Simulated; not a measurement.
# K + HNa (KNaH) radical: an exchange reaction of three atoms

How does the energy of K + HNa (the system K + HNa), spin multiplicity 2 change over two coordinates at once? A grid of runs gives the map.

The runs use an electronic-structure code; UKS PBE0-D4/def2-SVPD.

### Step 1. The part K radical alone

The input, input.yaml:

```yaml
crystal:
  periodic: [false, false, false]
  atoms:
    - { symbol: K, position_ang: [0.0, 0.0, 0.0] }
magnetization:
  spin_polarized: true
  initial_magnetization: 1
basis:
  gaussian: { orbitals: def2-SVPD }
hamiltonian:
  xc: pbe0
```

Launch:

```
$ dft run input.yaml --threads 1 --pin off --max-ram 2560MiB --backend cpu --events-out ev --progress --plain --runs-dir out
```

Standard output:

```text
Warning: RAYON_NUM_THREADS=1 ignored (pool sized by the plan → 1); use --threads N
Engine: dft, aarch64-unknown-linux-gnu
Functional definition: PBE0
  parameter a = 0.25
  parameter kappa = 0.804
  parameter beta = 0.06672455060314922
  exchange = (1 - a)*pbe_x(kappa = kappa, mu = beta*pi^2/3) + a*exact_x
  correlation = pbe_c(beta = beta)
165 factors; integrals over basis functions are off by at most 5.9e-5 eV
mean field evaluation 1: about -16317.6283 eV, gradient 3.4e-1 eV
mean field evaluation 2: about -16317.6279 eV, gradient 3.4e-1 eV
mean field evaluation 4: about -16317.6344 eV, gradient 6.9e-2 eV
mean field evaluation 8: about -16317.6348 eV, gradient 3.5e-5 eV
mean field -16317.63480384 eV, -599.6620185509 hartree, gradient 3.5e-5 eV, S^2 0.750053; 1 other end points of the search recorded, 0 dependent functions left out
reference -16317.63482772 eV, -599.6620194287 hartree; 10, 9 occupied and 17, 18 virtual orbitals, 165 factors
Total energy: -16317.63482772 eV, -599.6620194287 hartree
```

It took 2.3 s on 1 thread of Arm Neoverse N1, shared host; peak memory 0.093 GiB.

### Step 2. The part NaH alone

The input, input.yaml:

```yaml
crystal:
  periodic: [false, false, false]
  atoms:
    - { symbol: H, position_ang: [0.0, 0.0, 0.0] }
    - { symbol: Na, position_ang: [1.97, 0.0, 0.0] }
basis:
  gaussian: { orbitals: def2-SVPD }
hamiltonian:
  xc: pbe0
  dispersion: d4
output:
  forces: true
relax:
  f_tol: 0.003
  max_steps: 120
```

Launch:

```
$ dft run input.yaml --threads 1 --pin off --max-ram 2560MiB --backend cpu --events-out ev --progress --plain --runs-dir out
```

Standard output:

```text
Warning: RAYON_NUM_THREADS=1 ignored (pool sized by the plan → 1); use --threads N
The last accepted step is kept in <dir> (removed where the run ends without a failure and the disk answers)
[... 7 set-up lines as earlier in the session ...]
243 factors; integrals over basis functions are off by at most 3.4e-4 eV
mean field evaluation 1: about -4425.6856 eV, gradient 1.2e1 eV
mean field evaluation 2: about -4425.3578 eV, gradient 1.2e1 eV
mean field evaluation 4: about -4426.7580 eV, gradient 8.8e-2 eV
mean field evaluation 8: about -4426.7592 eV, gradient 8.5e-4 eV
mean field -4426.75924908 eV, -162.6804018386 hartree, gradient 6.7e-6 eV, S^2 0.000000; 0 other end points of the search recorded, 0 dependent functions left out
the calculation of the forces begins
reference -4426.75928720 eV, -162.6804032392 hartree; 6, 6 occupied and 20, 20 virtual orbitals, 243 factors
relax step   1: F+E_penalty+E_count = -4426.77326932 eV  Δ(F+E_penalty+E_count) = +0.000e0 eV  max|allowed force component| = 3.444e-1 eV/Å  Δτ_max = 0.0000 Å  (20 SCF iters, accepted)
these checks for a lower state are left out or cut short: starts, cluster_reference, orbital_swaps, neighbouring_geometries, increment
243 factors; integrals over basis functions are off by at most 2.8e-4 eV
mean field evaluation 16: about -4426.7670 eV, gradient 2.3e-2 eV
mean field -4426.76701477 eV, -162.6806872223 hartree, gradient 2.8e-5 eV, S^2 0.000000; 0 other end points of the search recorded, 0 dependent functions left out
the calculation of the forces begins
reference -4426.76705155 eV, -162.6806885741 hartree; 6, 6 occupied and 20, 20 virtual orbitals, 243 factors
relax step   2: F+E_penalty+E_count = -4426.78101338 eV  Δ(F+E_penalty+E_count) = -7.744e-3 eV  max|allowed force component| = 2.782e-1 eV/Å  Δτ_max = 0.0675 Å  (19 SCF iters, accepted)
these checks for a lower state are left out or cut short: starts, cluster_reference, orbital_swaps, neighbouring_geometries, increment
243 factors; integrals over basis functions are off by at most 2.9e-4 eV
mean field -4426.77413510 eV, -162.6809488897 hartree, gradient 2.2e-5 eV, S^2 0.000000; 0 other end points of the search recorded, 0 dependent functions left out
the calculation of the forces begins
reference -4426.77417242 eV, -162.6809502613 hartree; 6, 6 occupied and 20, 20 virtual orbitals, 243 factors
relax step   3: F+E_penalty+E_count = -4426.78803534 eV  Δ(F+E_penalty+E_count) = -7.022e-3 eV  max|allowed force component| = 3.118e-2 eV/Å  Δτ_max = 0.0232 Å  (19 SCF iters, accepted)
these checks for a lower state are left out or cut short: starts, cluster_reference, orbital_swaps, neighbouring_geometries, increment
243 factors; integrals over basis functions are off by at most 3.0e-4 eV
mean field -4426.77424146 eV, -162.6809527984 hartree, gradient 3.4e-5 eV, S^2 0.000000; 0 other end points of the search recorded, 0 dependent functions left out
the calculation of the forces begins
reference -4426.77427886 eV, -162.6809541726 hartree; 6, 6 occupied and 20, 20 virtual orbitals, 243 factors
relax step   4: F+E_penalty+E_count = -4426.78813462 eV  Δ(F+E_penalty+E_count) = -9.928e-5 eV  max|allowed force component| = 1.193e-3 eV/Å  Δτ_max = 0.0033 Å  (15 SCF iters, accepted)
243 factors; integrals over basis functions are off by at most 3.0e-4 eV
mean field evaluation 32: about -4426.7742 eV, gradient 3.4e-5 eV
mean field -4426.77424146 eV, -162.6809527984 hartree, gradient 3.4e-5 eV, S^2 0.000000; 1 other end points of the search recorded, 0 dependent functions left out
the calculation of the forces begins
reference -4426.77427886 eV, -162.6809541726 hartree; 6, 6 occupied and 20, 20 virtual orbitals, 243 factors
Total energy: -4426.78817201 eV, -162.6814647367 hartree
Atom 0 at     0.041026     0.000000     0.000000 Å, force     0.001193     0.000000    -0.000000 eV/Å
Atom 1 at     1.928974    -0.000000    -0.000000 Å, force    -0.001193     0.000000     0.000000 eV/Å
Dipole moment:     1.289252    -0.000000    -0.000000 e Å
```

It took 2.8 s on 1 thread of Arm Neoverse N1, shared host; peak memory 0.084 GiB.

Relaxation path:

```csv
step,energy from step 1 (eV),largest force component (eV/Å)
1,0.0000,0.3444
2,-0.0077,0.2782
3,-0.0148,0.0312
4,-0.0149,0.0012
```

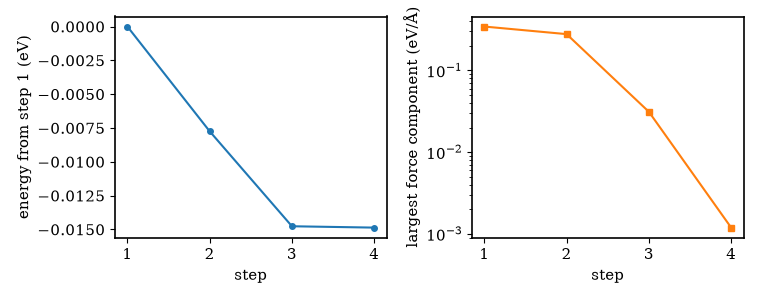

Energy and force, step by step.

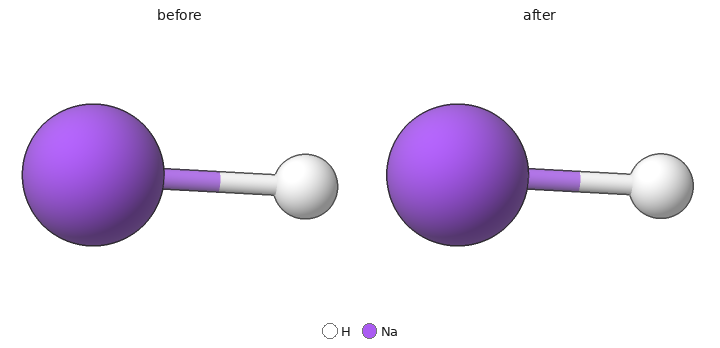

The geometry before (left) and after (right).

The bond:

```csv
bond,before (Å),after (Å),change (Å)
H1–Na2,1.970,1.888,-0.082
```

### Step 3. Plan of the scan

The axes are (1) distance K1–H2: 14 values from 1.872 to 4.272 Å; (2) distance H2–Na3: 14 values from 1.576 to 3.976 Å.

Nothing else is relaxed (the angle K1–H2–Na3 is fixed at 100 degrees). Energies count from K far from the relaxed HNa (each part in its own basis).

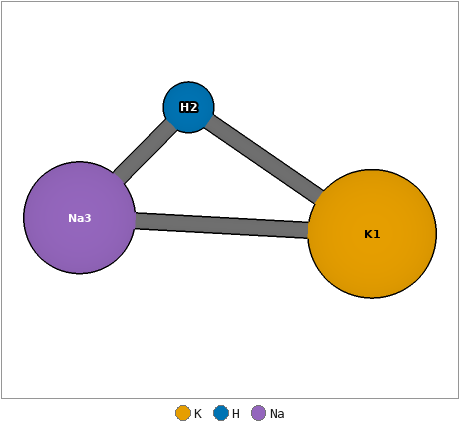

The geometry at distance K1–H2 = 2.565 Å, distance H2–Na3 = 1.787 Å.

Below, 3 of the grid's runs; all are launched alike.

### Step 4. The run at distance K1–H2 = 2.391 Å, distance H2–Na3 = 2.095 Å

The input, input.yaml:

```yaml
crystal:
  periodic: [false, false, false]
  atoms:
    - { symbol: K, position_ang: [-2.391, 0.0, 0.0] }
    - { symbol: H, position_ang: [0.0, 0.0, 0.0] }
    - { symbol: Na, position_ang: [0.363793, 2.063172, 0.0] }
magnetization:
  spin_polarized: true
  initial_magnetization: 1
basis:
  gaussian: { orbitals: def2-SVPD }
hamiltonian:
  xc: pbe0
  dispersion: d4
output:
  forces: true
```

Launch:

```
$ dft run input.yaml --threads 1 --pin off --max-ram 2560MiB --backend cpu --events-out ev --progress --plain --runs-dir out
```

Standard output:

```text
Warning: RAYON_NUM_THREADS=1 ignored (pool sized by the plan → 1); use --threads N
[... 7 set-up lines as earlier in the session ...]
497 factors; integrals over basis functions are off by at most 5.7e-4 eV
mean field evaluation 1: about -20743.8695 eV, gradient 9.8e0 eV
mean field evaluation 2: about -20744.3884 eV, gradient 6.8e0 eV
mean field evaluation 4: about -20745.0355 eV, gradient 6.7e-1 eV
mean field evaluation 8: about -20745.0744 eV, gradient 5.5e-2 eV
mean field evaluation 16: about -20745.0746 eV, gradient 8.3e-5 eV
mean field evaluation 32: about -20745.0746 eV, gradient 5.1e-6 eV
mean field -20745.07458854 eV, -762.3674296124 hartree, gradient 3.2e-5 eV, S^2 0.751320; 3 other end points of the search recorded, 0 dependent functions left out
the calculation of the forces begins
reference -20745.07462976 eV, -762.3674311271 hartree; 16, 15 occupied and 37, 38 virtual orbitals, 497 factors
Total energy: -20745.12717511 eV, -762.3693621331 hartree
Atom 0 at    -2.391000     0.000000     0.000000 Å, force    -0.132219    -0.027576    -0.000000 eV/Å
Atom 1 at     0.000000     0.000000     0.000000 Å, force     0.113730     0.103945     0.000000 eV/Å
Atom 2 at     0.363793     2.063172     0.000000 Å, force     0.018490    -0.076368     0.000000 eV/Å
Dipole moment:    -0.435805    -0.609867     0.000000 e Å
```

Run time: 12 s. Hardware: 1 thread of Arm Neoverse N1, shared host; peak memory 0.14 GiB.

Energy on the map's scale: −16.2 kcal/mol.

### Step 5. The run at distance K1–H2 = 2.565 Å, distance H2–Na3 = 1.787 Å

The input, input.yaml:

```yaml
crystal:
  periodic: [false, false, false]
  atoms:
    - { symbol: K, position_ang: [-2.565, 0.0, 0.0] }
    - { symbol: H, position_ang: [0.0, 0.0, 0.0] }
    - { symbol: Na, position_ang: [0.310309, 1.759851, 0.0] }
magnetization:
  spin_polarized: true
  initial_magnetization: 1
basis:
  gaussian: { orbitals: def2-SVPD }
hamiltonian:
  xc: pbe0
  dispersion: d4
output:
  forces: true
```

Launch:

```
$ dft run input.yaml --threads 1 --pin off --max-ram 2560MiB --backend cpu --events-out ev --progress --plain --runs-dir out
```

Standard output:

```text
Warning: RAYON_NUM_THREADS=1 ignored (pool sized by the plan → 1); use --threads N
[... 7 set-up lines as earlier in the session ...]
497 factors; integrals over basis functions are off by at most 4.3e-4 eV
mean field evaluation 1: about -20743.7431 eV, gradient 9.7e0 eV
mean field evaluation 2: about -20744.2589 eV, gradient 6.8e0 eV
mean field evaluation 4: about -20744.9174 eV, gradient 6.6e-1 eV
mean field evaluation 8: about -20744.9542 eV, gradient 4.5e-2 eV
mean field evaluation 16: about -20744.9544 eV, gradient 5.9e-5 eV
mean field evaluation 32: about -20744.3867 eV, gradient 2.2e0 eV
mean field -20744.95441308 eV, -762.3630132455 hartree, gradient 5.9e-5 eV, S^2 0.751040; 3 other end points of the search recorded, 0 dependent functions left out
the calculation of the forces begins
reference -20744.95445553 eV, -762.3630148055 hartree; 16, 15 occupied and 37, 38 virtual orbitals, 497 factors
Total energy: -20745.00824693 eV, -762.3649916029 hartree
Atom 0 at    -2.565000     0.000000     0.000000 Å, force     0.036637    -0.055083    -0.000000 eV/Å
Atom 1 at     0.000000     0.000000     0.000000 Å, force    -0.307054    -1.023233    -0.000000 eV/Å
Atom 2 at     0.310309     1.759851     0.000000 Å, force     0.270417     1.078316     0.000000 eV/Å
Dipole moment:    -0.120054    -0.412828     0.000000 e Å
```

Run time: 12 s. Hardware: 1 thread of Arm Neoverse N1, shared host; peak memory 0.14 GiB.

On the map this point reads −13.5 kcal/mol.

### Step 6. Grid point distance K1–H2 = 4.272 Å, distance H2–Na3 = 3.739 Å

The input, input.yaml:

```yaml
crystal:
  periodic: [false, false, false]
  atoms:
    - { symbol: K, position_ang: [-4.272, 0.0, 0.0] }
    - { symbol: H, position_ang: [0.0, 0.0, 0.0] }
    - { symbol: Na, position_ang: [0.649271, 3.682196, 0.0] }
magnetization:
  spin_polarized: true
  initial_magnetization: 1
basis:
  gaussian: { orbitals: def2-SVPD }
hamiltonian:
  xc: pbe0
  dispersion: d4
output:
  forces: true
```

Launch:

```
$ dft run input.yaml --threads 1 --pin off --max-ram 2560MiB --backend cpu --events-out ev --progress --plain --runs-dir out
```

Standard output:

```text
Warning: RAYON_NUM_THREADS=1 ignored (pool sized by the plan → 1); use --threads N
[... 7 set-up lines as earlier in the session ...]
497 factors; integrals over basis functions are off by at most 7.6e-4 eV
mean field evaluation 1: about -20741.0432 eV, gradient 9.8e0 eV
mean field evaluation 2: about -20729.9819 eV, gradient 9.7e0 eV
mean field evaluation 4: about -20741.3623 eV, gradient 8.2e0 eV
mean field evaluation 8: about -20742.0847 eV, gradient 5.7e0 eV
mean field evaluation 16: about -20743.1258 eV, gradient 9.1e-3 eV
mean field evaluation 32: about -20743.0756 eV, gradient 7.6e-3 eV
mean field evaluation 64: about -20743.0527 eV, gradient 1.2e-1 eV
mean field evaluation 96: about -20743.0056 eV, gradient 1.2e0 eV
mean field -20743.12576955 eV, -762.2958118353 hartree, gradient 1.7e-5 eV, S^2 1.162100; 10 other end points of the search recorded, 0 dependent functions left out
the calculation of the forces begins
reference -20743.12581131 eV, -762.2958133699 hartree; 16, 15 occupied and 37, 38 virtual orbitals, 497 factors
Total energy: -20743.42346591 eV, -762.3067519747 hartree
Atom 0 at    -4.272000     0.000000     0.000000 Å, force     0.496718    -0.000158     0.000000 eV/Å
Atom 1 at     0.000000     0.000000     0.000000 Å, force    -0.416744     0.454743     0.000000 eV/Å
Atom 2 at     0.649271     3.682196     0.000000 Å, force    -0.079973    -0.454585    -0.000000 eV/Å
Dipole moment:    -1.034628     0.258605    -0.000000 e Å
```

It took 30 s on 1 thread of Arm Neoverse N1, shared host; peak memory 0.15 GiB.

Energy on the map's scale: 23.0 kcal/mol.

### Step 7. Energy over the grid

196 points were computed. Energies in kcal/mol, from K far from the relaxed HNa (each part in its own basis):

| distance H2–Na3 (Å) ↓, distance K1–H2 (Å) → | 1.872 | 1.958 | 2.083 | 2.229 | 2.391 | 2.565 | 2.750 | 2.945 | 3.149 | 3.360 | 3.578 | 3.804 | 4.035 | 4.272 |
| --- | --- | --- | --- | --- | --- | --- | --- | --- | --- | --- | --- | --- | --- | --- |
| 3.976 | 7.4 | 3.1 | −0.8 | −2.6 | −2.3 | −0.7 | −0.6 | −0.1 | 3.8 | 8.6 | 13.4 | 18.1 | 22.2 | 25.3 |
| 3.739 | 6.5 | 2.0 | −2.0 | −3.8 | −3.6 | −2.1 | −2.0 | −2.1 | 1.7 | 6.4 | 11.2 | 16.0 | 20.0 | 23.0 |
| 3.508 | 5.9 | 1.2 | −3.0 | −5.1 | −5.0 | −3.5 | −3.3 | −4.2 | −0.7 | 3.8 | 8.5 | 13.2 | 17.3 | 20.3 |
| 3.282 | 5.2 | 0.6 | −3.7 | −6.1 | −6.5 | −5.2 | −4.3 | −6.2 | −3.4 | 0.8 | 5.1 | 9.4 | 13.3 | 16.6 |
| 3.064 | 4.0 | −0.7 | −5.0 | −7.2 | −7.6 | −6.7 | −5.7 | −7.7 | −6.3 | −2.7 | 1.3 | 5.1 | 8.7 | 11.8 |
| 2.853 | 2.5 | −2.3 | −6.7 | −9.0 | −9.3 | −8.2 | −7.2 | −8.0 | −9.3 | −6.4 | −2.9 | 0.6 | 3.8 | 6.7 |
| 2.649 | 1.1 | −3.8 | −8.4 | −11.0 | −11.4 | −10.4 | −8.8 | −8.0 | −10.9 | −9.9 | −7.0 | −3.9 | −1.0 | 1.6 |
| 2.454 | 0.0 | −5.2 | −10.0 | −12.8 | −13.6 | −12.7 | −10.9 | −9.1 | −9.1 | −10.5 | −9.7 | −7.5 | −5.1 | −2.9 |
| 2.269 | −0.6 | −6.0 | −11.1 | −14.3 | −15.3 | −14.8 | −13.2 | −11.1 | −9.6 | −9.3 | −8.2 | −6.8 | −5.4 | −3.8 |
| 2.095 | −0.2 | −5.8 | −11.3 | −14.8 | −16.2 | −16.0 | −14.8 | −12.9 | −11.0 | −10.0 | −9.1 | −7.5 | −5.9 | −4.5 |
| 1.933 | 1.8 | −4.1 | −10.0 | −13.9 | −15.7 | −15.8 | −14.9 | −13.3 | −11.6 | −10.3 | −9.7 | −8.6 | −7.2 | −5.9 |
| 1.787 | 5.9 | −0.3 | −6.6 | −10.8 | −13.0 | −13.5 | −12.9 | −11.6 | −10.1 | −8.7 | −8.2 | −7.6 | −6.4 | −5.2 |
| 1.662 | 12.2 | 5.7 | −0.9 | −5.6 | −8.1 | −8.9 | −8.6 | −7.6 | −6.3 | −5.0 | −4.3 | −4.1 | −3.2 | −2.0 |
| 1.576 | 18.8 | 12.0 | 5.1 | 0.2 | −2.6 | −3.7 | −3.6 | −2.8 | −1.6 | −0.4 | 0.4 | 0.4 | 1.1 | 2.2 |

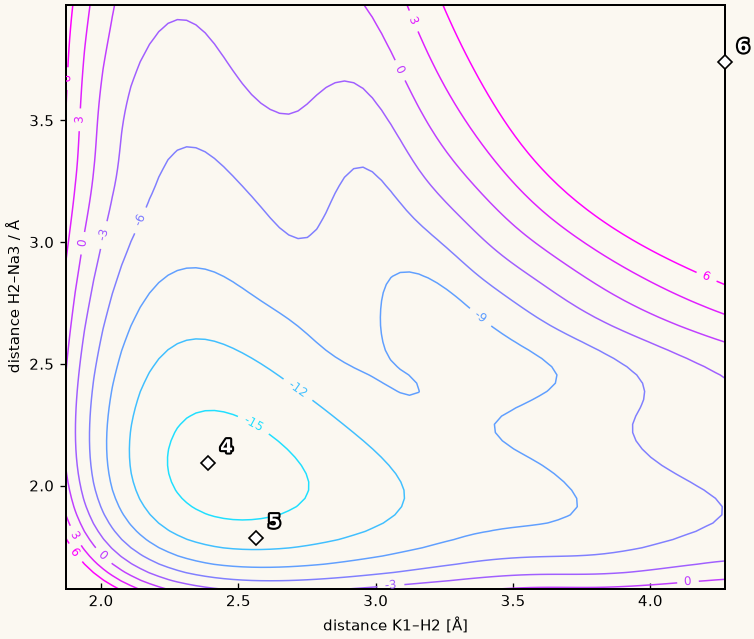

The map; numbers mark the steps of this session that print a point's run. The picture shows contour lines labelled in kcal/mol. Between grid points the surface is interpolated.

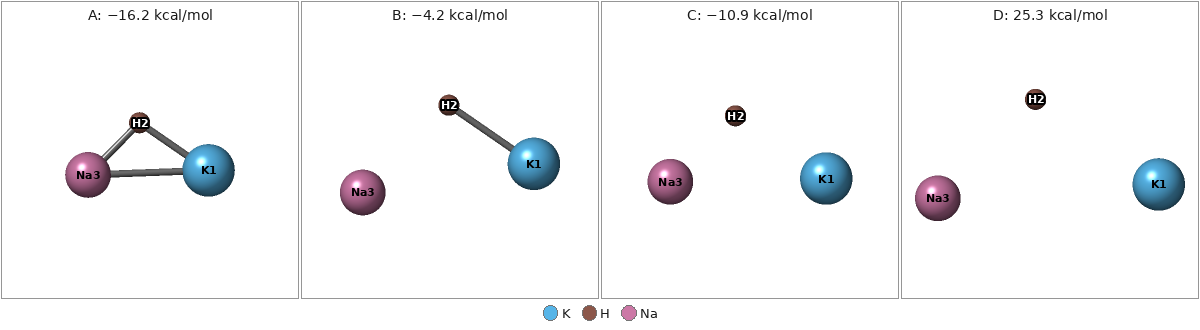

Structures on the grid, at one scale: A at distance K1–H2 = 2.391 Å, distance H2–Na3 = 2.095 Å; B at distance K1–H2 = 2.945 Å, distance H2–Na3 = 3.508 Å; C at distance K1–H2 = 3.149 Å, distance H2–Na3 = 2.649 Å; D at distance K1–H2 = 4.272 Å, distance H2–Na3 = 3.976 Å.

The ⟨S²⟩ (ħ²) at each point:

```csv
"distance H2–Na3 (Å) ↓, distance K1–H2 (Å) →",1.872,1.958,2.083,2.229,2.391,2.565,2.750,2.945,3.149,3.360,3.578,3.804,4.035,4.272
3.976,0.75,0.75,0.75,0.75,0.75,0.75,0.75,0.76,0.77,0.82,0.90,0.99,1.14,1.22
3.739,0.75,0.75,0.75,0.75,0.75,0.75,0.75,0.76,0.77,0.80,0.85,0.91,1.08,1.16
3.508,0.75,0.75,0.75,0.75,0.75,0.75,0.76,0.76,0.77,0.78,0.80,0.80,1.02,1.09
3.282,0.75,0.75,0.75,0.75,0.75,0.75,0.76,0.76,0.76,0.77,0.77,0.77,0.78,0.81
3.064,0.75,0.75,0.75,0.75,0.75,0.75,0.76,0.76,0.76,0.76,0.76,0.77,0.78,0.80
2.853,0.75,0.75,0.75,0.75,0.75,0.75,0.75,0.76,0.76,0.76,0.76,0.76,0.77,0.78
2.649,0.75,0.75,0.75,0.75,0.75,0.75,0.75,0.75,0.75,0.76,0.76,0.76,0.76,0.76
2.454,0.75,0.75,0.75,0.75,0.75,0.75,0.75,0.75,0.75,0.75,0.75,0.75,0.76,0.75
2.269,0.75,0.75,0.75,0.75,0.75,0.75,0.75,0.75,0.75,0.75,0.75,0.75,0.75,0.75
2.095,0.75,0.75,0.75,0.75,0.75,0.75,0.75,0.75,0.75,0.75,0.75,0.75,0.75,0.75
1.933,0.75,0.75,0.75,0.75,0.75,0.75,0.75,0.75,0.75,0.75,0.75,0.75,0.75,0.75
1.787,0.75,0.75,0.75,0.75,0.75,0.75,0.75,0.75,0.75,0.75,0.75,0.75,0.75,0.75
1.662,0.75,0.75,0.75,0.75,0.75,0.75,0.75,0.75,0.75,0.75,0.75,0.75,0.75,0.75
1.576,0.75,0.75,0.75,0.75,0.75,0.75,0.75,0.75,0.75,0.75,0.75,0.75,0.75,0.75
```

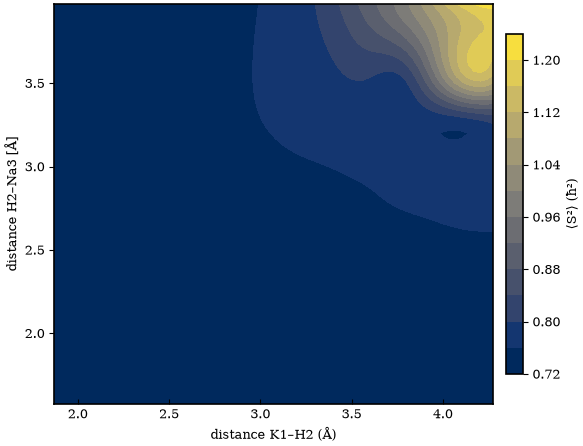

The ⟨S²⟩ over the grid. In the figure: filled contours. Between grid points the surface is interpolated.

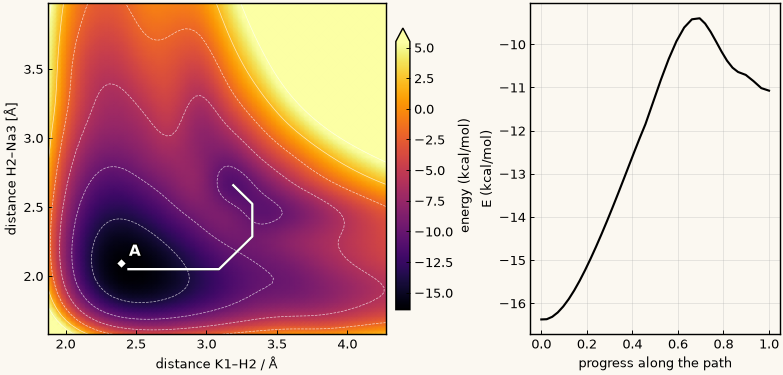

The easiest path on the interpolated surface, from its minimum near A. In the figure: a smooth colour map, a line along the lowest path, one colour for all values above the top of the scale, the energy along the path at the right.

### Step 8. Summary of results

```
               quantity                                                                                                                                                 value
           lowest point                                                                                   distance K1–H2 = 2.391 Å, distance H2–Na3 = 2.095 Å, −16.2 kcal/mol
 highest computed point                                                                   distance K1–H2 = 4.272 Å, distance H2–Na3 = 3.976 Å, 41.5 kcal/mol above the lowest
              ⟨S²⟩ (ħ²)  0.75 at distance K1–H2 = 4.272 Å, distance H2–Na3 = 1.576 Å to 1.22 at distance K1–H2 = 4.272 Å, distance H2–Na3 = 3.976 Å; 0.75 at the lowest point
time for the whole task                                                                                                                       45 min on 1 thread, shared host
```

The lowest computed point is at distance K1–H2 = 2.391 Å, distance H2–Na3 = 2.095 Å, −16.2 kcal/mol from K far from the relaxed HNa (each part in its own basis). There is a further well near distance K1–H2 = 3.149 Å, distance H2–Na3 = 2.649 Å (5.3 kcal/mol above the lowest at that grid point). The highest computed point, distance K1–H2 = 4.272 Å, distance H2–Na3 = 3.976 Å, lies 41.5 kcal/mol above the lowest. On the interpolated surface the easiest way out of the lowest well to the well at distance K1–H2 = 3.149 Å, distance H2–Na3 = 2.649 Å passes a barrier of about 7 kcal/mol. Round the minimum the valley is somewhat tilted: raising distance K1–H2 shifts the best value of distance H2–Na3 downwards (coupling k₁₂/√(k₁₁k₂₂) about 0.2). Between some neighbouring points the energy changes steeply; a change of electronic state there was not ruled out.
